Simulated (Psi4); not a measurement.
## Single-point calculation, with input and output: CHClFGeN

CHClFGeN, computed with B3LYP/STO-3G, RKS (Psi4 1.11).

The geometry comes from this level: PBE0-D4/def2-TZVP.

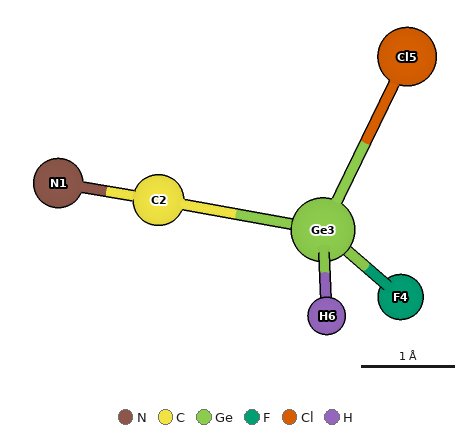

*The structure (ball-and-stick view, seen at a tilt; atoms are numbered from 1 in the order of the input). Sticks mark near contacts.*

Bond lengths as drawn: Cl–Ge 2.11 Å, C–Ge 1.91 Å, C–N 1.15 Å, F–Ge 1.72 Å and Ge–H 1.52 Å.

The input (run.py):
```python
import psi4

psi4.set_memory('1600 MB')
psi4.set_num_threads(1)
psi4.core.set_output_file('psi4.out', False)

mol = psi4.geometry("""
N     -1.036900    -2.307000     0.030700
C     -0.544000    -1.267300     0.040100
Ge     0.237100     0.477900     0.107700
F      1.896000     0.253800    -0.276600
Cl    -0.627600     1.648100    -1.423900
H      0.117300     1.130400     1.475800
symmetry c1
""")

psi4.set_options(dict(basis='STO-3G', df_basis_scf='def2-universal-jkfit'))

e_tot, wfn = psi4.energy('B3LYP', molecule=mol, return_wfn=True)
print('E =', round(e_tot, 9))
for k, v in sorted(psi4.core.scalar_variables().items()):
    print(f'{k:45s} {v:18.10f}')
```

Launched with:
```bash
python run.py
```

Log:
```
=> Loading Basis Set <=

    Name: STO-3G
    Role: ORBITAL
    Keyword: BASIS

         ---------------------------------------------------------
                                   SCF
                              RKS Reference
                        1 Threads,   1525 MiB Core
         ---------------------------------------------------------

  ==> Geometry <==

    Molecular point group: c1
    Full point group: C1

    Geometry (in Angstrom), charge = 0, multiplicity = 1:

       Center              X                  Y                   Z               Mass
    ------------   -----------------  -----------------  -----------------  -----------------
         N           -1.105794177654    -2.638876480622     0.319192877839    14.003074004430
         C           -0.612894177654    -1.599176480622     0.328592877839    12.000000000000
         GE           0.168205822346     0.146023519378     0.396192877839    73.921177761000
         F            1.827105822346    -0.078076480622     0.011892877839    18.998403162730
         CL          -0.696494177654     1.316223519378    -1.135407122161    34.968852682000
         H            0.048405822346     0.798523519378     1.764292877839     1.007825032230

  Running in c1 symmetry.

  Rotational constants: A =      0.12118  B =      0.06963  C =      0.05042 [cm^-1]
  Rotational constants: A =   3632.83780  B =   2087.59149  C =   1511.54754 [MHz]
  Nuclear repulsion =  429.988124813703280

  Charge       = 0
  Multiplicity = 1
  Electrons    = 72
  Nalpha       = 36
  Nbeta        = 36

  ==> Algorithm <==

  SCF Algorithm Type is DF.
  DIIS enabled.
  MOM disabled.
  Fractional occupation disabled.
  Guess Type is SAD.
  Energy threshold   = 1.00e-06
  Density threshold  = 1.00e-06
  Integral threshold = 1.00e-12

  ==> Primary Basis <==

  Basis Set: STO-3G
    Blend: STO-3G
    Number of shells: 23
    Number of basis functions: 43
    Number of Cartesian functions: 44
    Spherical Harmonics?: true
    Max angular momentum: 2

  ==> DFT Potential <==

   => LibXC <=

    Version 7.1.2

   => Composite Functional: B3LYP <=

    B3LYP Hyb-GGA Exchange-Correlation Functional

    Deriv               =              1
    GGA                 =           TRUE
    Meta                =          FALSE

    Exchange Hybrid     =           TRUE
    MP2 Hybrid          =          FALSE

   => Exchange Functionals <=

    0.0800   Slater exchange
    0.7200         Becke 88

   => Exact (HF) Exchange <=

    0.2000               HF

   => Correlation Functionals <=

    0.1900   Vosko, Wilk & Nusair (VWN5_RPA)
    0.8100   Lee, Yang & Parr

   => LibXC Density Thresholds  <==

    XC_HYB_GGA_XC_B3LYP:  1.00E-15

   => Molecular Quadrature <=

    Radial Scheme          =       TREUTLER
    Pruning Scheme         =           NONE
    Nuclear Scheme         =       TREUTLER

    Blocking Scheme        =         OCTREE
    BS radius alpha        =              1
    Pruning alpha          =              1
    Radial Points          =             75
    Spherical Points       =            302
    Total Points           =         125361
    Total Blocks           =           1020
    Max Points             =            256
    Max Functions          =             39
    Weights Tolerance      =       1.00E-15

   => Loading Basis Set <=

    Name: DEF2-UNIVERSAL-JKFIT
    Role: JKFIT
    Keyword: DF_BASIS_SCF

  ==> Integral Setup <==

  DFHelper Memory: AOs need 0.012 GiB; user supplied 1.012 GiB.
  SCF_SUBTYPE=INCORE selected. In-core MEM_DF algorithm will be used.
  Using in-core AOs.

  ==> MemDFJK: Density-Fitted J/K Matrices <==

    J tasked:                   Yes
    K tasked:                   Yes
    wK tasked:                   No
    Memory [MiB]:              1036
    Algorithm:                 Core
    Schwarz Cutoff:           1E-12
    Mask sparsity (%):       7.1390
    Fitting Condition:        1E-10

   => Auxiliary Basis Set <=

  Basis Set: DEF2-UNIVERSAL-JKFIT
    Blend: DEF2-UNIVERSAL-JKFIT
    Number of shells: 179
    Number of basis functions: 641
    Number of Cartesian functions: 821
    Spherical Harmonics?: true
    Max angular momentum: 5

  Cached 100.0% of DFT collocation blocks in 0.105 [GiB].

  Minimum eigenvalue in the overlap matrix is 1.5481628110E-01.
  Reciprocal condition number of the overlap matrix is 7.9010141605E-02.
    Using symmetric orthogonalization.

  ==> Pre-Iterations <==

  SCF Guess: Superposition of Atomic Densities via on-the-fly atomic UHF (no occupation information).

   -------------------------
    Irrep   Nso     Nmo
   -------------------------
     A         43      43
   -------------------------
    Total      43      43
   -------------------------

  ==> Iterations <==

                           Total Energy        Delta E     RMS |[F,P]|

   @DF-RKS iter SAD: -2696.24592715799326   -2.69625e+03   0.00000e+00
   @DF-RKS iter   1: -2698.58937325777060   -2.34345e+00   1.64777e-02 ADIIS/DIIS
   @DF-RKS iter   2: -2698.25138405027519    3.37989e-01   2.52338e-02 ADIIS/DIIS
   @DF-RKS iter   3: -2698.90895005238690   -6.57566e-01   2.23929e-03 ADIIS/DIIS
   @DF-RKS iter   4: -2698.90538188280607    3.56817e-03   2.96251e-03 ADIIS/DIIS
   @DF-RKS iter   5: -2698.91485207716369   -9.47019e-03   5.50646e-04 ADIIS/DIIS
   @DF-RKS iter   6: -2698.91514311308856   -2.91036e-04   1.61945e-04 ADIIS/DIIS
   @DF-RKS iter   7: -2698.91517944301768   -3.63299e-05   1.18137e-05 DIIS
   @DF-RKS iter   8: -2698.91517970810673   -2.65089e-07   2.20568e-06 DIIS
   @DF-RKS iter   9: -2698.91517971942949   -1.13228e-08   3.63610e-07 DIIS
  Energy and wave function converged.

  ==> Post-Iterations <==

   Electrons on quadrature grid:
      Ntotal   =   71.9999638360 ; deviation = -3.616e-05

    Orbital Energies [Eh]
    ---------------------

    Doubly Occupied:

       1A   -394.268015     2A   -100.436763     3A    -48.107499
       4A    -43.757129     5A    -43.756941     6A    -43.756302
       7A    -24.378756     8A    -14.157290     9A    -10.006223
      10A     -9.241441    11A     -7.019463    12A     -7.005893
      13A     -7.005632    14A     -5.650501    15A     -3.877926
      16A     -3.876033    17A     -3.874065    18A     -1.104877
      19A     -0.883940    20A     -0.782813    21A     -0.560476
      22A     -0.448634    23A     -0.388675    24A     -0.371294
      25A     -0.342256    26A     -0.339829    27A     -0.336919
      28A     -0.328242    29A     -0.322579    30A     -0.295440
      31A     -0.290833    32A     -0.288758    33A     -0.259459
      34A     -0.253943    35A     -0.240550    36A     -0.233478

    Virtual:

      37A      0.075981    38A      0.100404    39A      0.133218
      40A      0.210570    41A      0.233921    42A      0.305679
      43A      0.896225

    Final Occupation by Irrep:
              A
    DOCC [    36 ]
    NA   [    36 ]
    NB   [    36 ]

  @DF-RKS Final Energy: -2698.91517971942949

   => Energetics <=

    Nuclear Repulsion Energy =            429.9881248137032799
    One-Electron Energy =               -4626.7144651786129543
    Two-Electron Energy =                1603.3832781943356167
    DFT Exchange-Correlation Energy =    -105.5721175488557009
    Empirical Dispersion Energy =           0.0000000000000000
    VV10 Nonlocal Energy =                  0.0000000000000000
    Total Energy =                      -2698.9151797194294886

Computation Completed

Properties will be evaluated at   0.000000,   0.000000,   0.000000 [a0]

Properties computed using the SCF density matrix

 Multipole Moments:

 ------------------------------------------------------------------------------------
     Multipole            Electronic (a.u.)      Nuclear  (a.u.)        Total (a.u.)
 ------------------------------------------------------------------------------------

 L = 1.  Multiply by 2.5417464519 to convert [e a0] to [Debye]
 Dipole X            :          3.2383485           -2.6142108            0.6241377
 Dipole Y            :          2.3892450           -1.7438517            0.6453933
 Dipole Z            :          1.8026646           -1.0327595            0.7699051
 Magnitude           :                                                    1.1827232

 ------------------------------------------------------------------------------------

	total time  =          2 seconds =       0.03 minutes
```

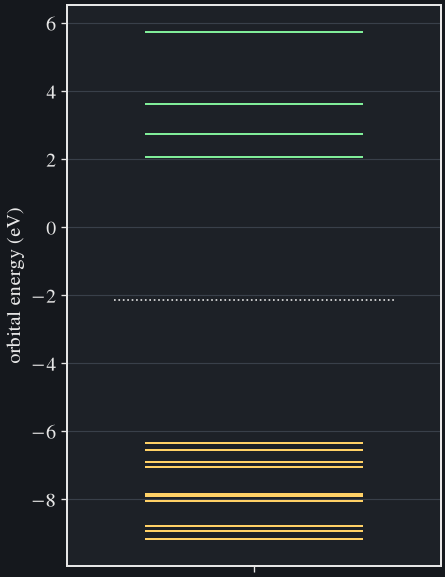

*Orbital energies near the frontier; the dotted line parts filled from empty levels, and levels within 0.02 eV of each other stand side by side.*

Highest filled −6.35 eV, lowest empty 2.07 eV, 8.42 eV apart.

Key numbers:

```csv
quantity,value
outcome,converged
total energy,−2698.915180 hartree
basis functions,43
HOMO,−6.35 eV
LUMO,2.07 eV
dipole moment,3.01 D
hardware,"1 thread of Intel Xeon (Granite Rapids), 32 GiB of memory available, shared host"
wall time,3 s
peak memory,0.33 GiB
```
